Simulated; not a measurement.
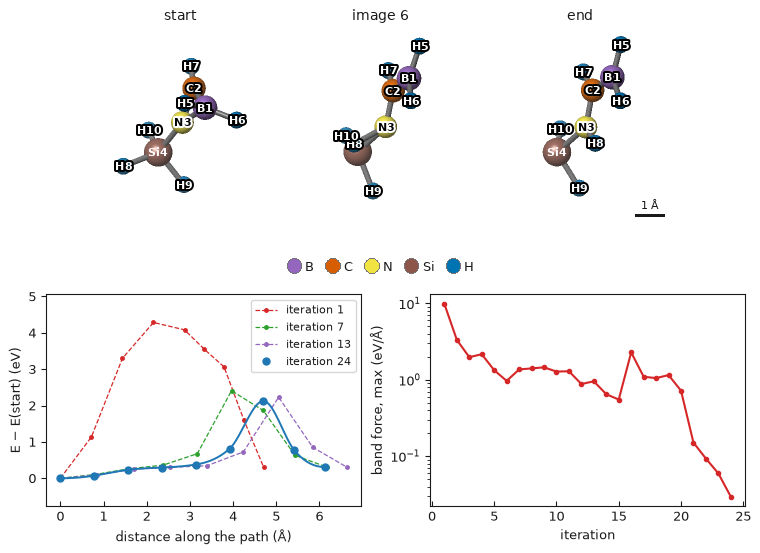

A nudged-elastic-band calculation for CH$_{6}$BNSi. Images are numbered from 0 (start) to 8 (end). The plot follows the band through its iterations. Style: ball-and-stick. Shown from a free direction.

These are results of RKS PBE-D4/cc-pVDZ, not measurements. Settings: 7 movable images; climbing image; force threshold 0.05 eV/Å; iteration limit 60; starting path through a guess of the saddle point.

Q: Did the band converge, and can the barrier be trusted?

A: The result is final at these settings. The band converged in 24 iterations. The largest component of the band force went from 9.8 to 0.029 eV/Å. The climbing image converged on the top of the path. Its vibrational analysis gives one imaginary mode (1397i cm⁻¹), as a transition state must have. The first iteration put the highest image at 4.29 eV. The highest point, image 6, lies 2.12 eV above the start and 1.82 eV above the end; the end is at +0.31 eV relative to the start.

Wall-clock times: PBE-D4/cc-pVDZ vibrational analysis, 36 s; PBE-D4/cc-pVDZ path search (10 atoms), 2.8 min. They ran on 2 threads of Intel Xeon Platinum 8488C (Sapphire Rapids). Each time covers all that its run computed. The hosts were shared, so the times are rough. The program was a development build.
